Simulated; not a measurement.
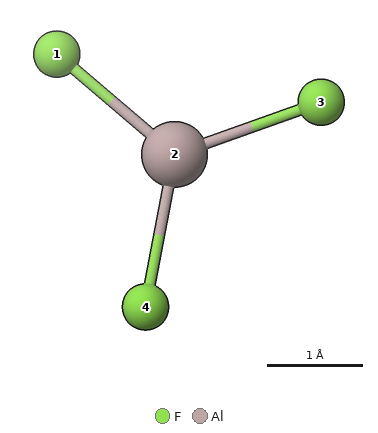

Figure 1. The structure as given in the input (ball-and-stick view, seen at a tilt; atoms are numbered from 1 in the order of the input). Sticks mark near contacts. Bond lengths as drawn: Al–F 1.64 Å.

**Run report: AlF₃, frequency calculation**

System: AlF₃, SMILES F[Al](F)F.
Method: MP2/6-311++G(2d,2p), RHF.

The geometry was optimised with MP2/6-311++G(2d,2p). Figures and captions count atoms from 1; the log counts them from 0 in places.

**Output**
```
Functional definition: HF
  name "HF"
  exchange = exact_x
  correlation = 0
these checks for a lower state are left out or cut short: cluster_reference
359 factors; integrals over basis functions are off by at most 1.0e0 eV
341 factors; integrals over basis functions are off by at most 2.7e0 eV
mean field evaluation 1: about -14706.4370 eV, gradient 4.8e1 eV
mean field evaluation 2: about -14708.4906 eV, gradient 3.3e1 eV
mean field evaluation 4: about -14709.8143 eV, gradient 3.3e-1 eV
mean field evaluation 8: about -14709.8149 eV, gradient 1.7e-8 eV
mean field -14709.81494961 eV, -540.5757287273 hartree, gradient 1.7e-8 eV, S^2 0.000000; 0 other end points of the search recorded, 0 dependent functions left out
reference -14709.81494961 eV, -540.5757287273 hartree; 20, 20 occupied and 96, 96 virtual orbitals, 341 factors
second order -25.84110236 eV of doubles, -0.00000000 eV of singles
the calculation of the forces begins
these checks for a lower state are left out or cut short: starts, cluster_reference, orbital_swaps, neighbouring_geometries, increment
359 factors; integrals over basis functions are off by at most 1.0e0 eV
341 factors; integrals over basis functions are off by at most 2.7e0 eV
mean field -14709.81448221 eV, -540.5757115509 hartree, gradient 2.1e-8 eV, S^2 0.000000; 0 other end points of the search recorded, 0 dependent functions left out
[... from here on the field's lines of each further geometry are left out, up to the last ...]
reference -14709.81443439 eV, -540.5757097935 hartree; 20, 20 occupied and 96, 96 virtual orbitals, 341 factors
second order -25.84161137 eV of doubles, -0.00000000 eV of singles
the calculation of the forces begins
these checks for a lower state are left out or cut short: starts, cluster_reference, orbital_swaps, neighbouring_geometries, increment
359 factors; integrals over basis functions are off by at most 1.0e0 eV
341 factors; integrals over basis functions are off by at most 2.7e0 eV
mean field -14709.81545295 eV, -540.5757472249 hartree, gradient 1.3e-8 eV, S^2 0.000000; 0 other end points of the search recorded, 0 dependent functions left out
reference -14709.81545295 eV, -540.5757472249 hartree; 20, 20 occupied and 96, 96 virtual orbitals, 341 factors
second order -25.84059350 eV of doubles, -0.00000000 eV of singles
the calculation of the forces begins
Total energy: -14735.65605197 eV, -541.5253717234 hartree
Atom 0 at     0.865154    -0.727409     1.188206 Å, force     0.000405    -0.000528    -0.000547 eV/Å
Atom 1 at     0.000148    -0.000191    -0.000219 Å, force    -0.001151     0.001533     0.001728 eV/Å
Atom 2 at    -1.450505    -0.616604    -0.453070 Å, force     0.000348    -0.000525    -0.000587 eV/Å
Atom 3 at     0.585203     1.344204    -0.734897 Å, force     0.000397    -0.000479    -0.000593 eV/Å
Dipole moment:     0.000338    -0.000434    -0.000506 e Å
Vibrations: 252.36 252.36 295.30 688.32 954.62 954.62 cm⁻¹, zero-point energy 0.210623 eV
Checks for a lower state left out: cluster_reference
```

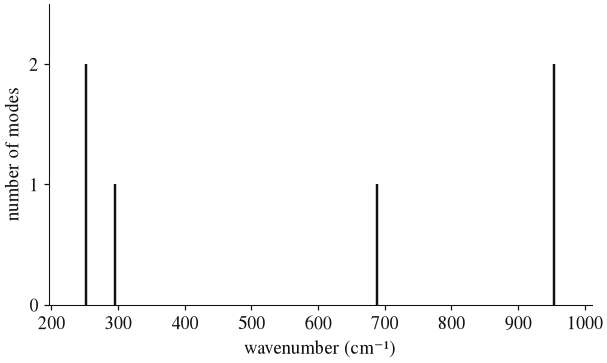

Figure 2. Harmonic vibrational wavenumbers from the force constants; neighbouring modes closer than 3 cm⁻¹ are counted in one stick. 6 modes from 252 to 955 cm⁻¹, none imaginary.

This output came from the following input.

**Input**
```yaml
crystal:
  periodic: [false, false, false]
  atoms:
    - {symbol: F, position_ang: [0.865154, -0.727409, 1.188206]}
    - {symbol: Al, position_ang: [0.000148, -0.000191, -0.000219]}
    - {symbol: F, position_ang: [-1.450505, -0.616604, -0.453070]}
    - {symbol: F, position_ang: [0.585203, 1.344204, -0.734897]}
basis:
  gaussian:
    orbitals: 6-311++G_2d_2p_.json
    fitting: {mean_field: def2-universal-jkfit, correlation: def2-TZVP-rifit.json}
correlation: {method: mp2, electrons: all}
phonons: {amplitude: 0.001, temperatures: {t_min: 100, t_max: 600, t_step: 100}}
accuracy: high
```

Launched with:
```bash
dft run input.yaml --threads 1 --pin off --max-ram 3480MiB --events-out events.jsonl --progress --plain --runs-dir runs
```

**Results in brief**

- outcome: converged
- total energy: −541.525372 hartree
- SCF energy: −540.575729 hartree
- MP2 energy: −541.525372 hartree
- correlation energy: −0.949643 hartree
- basis functions: 116
- largest force: 0.003 eV/Å
- SCF solution under orbital rotations: stable
- zero-point energy: 0.007740 hartree
- wavenumbers, lowest and highest: 252 and 955 cm⁻¹
- hardware: 1 thread of Intel Xeon (Granite Rapids), 32 GiB of memory available, shared host
- wall time: 16 s
- peak memory: 0.18 GiB
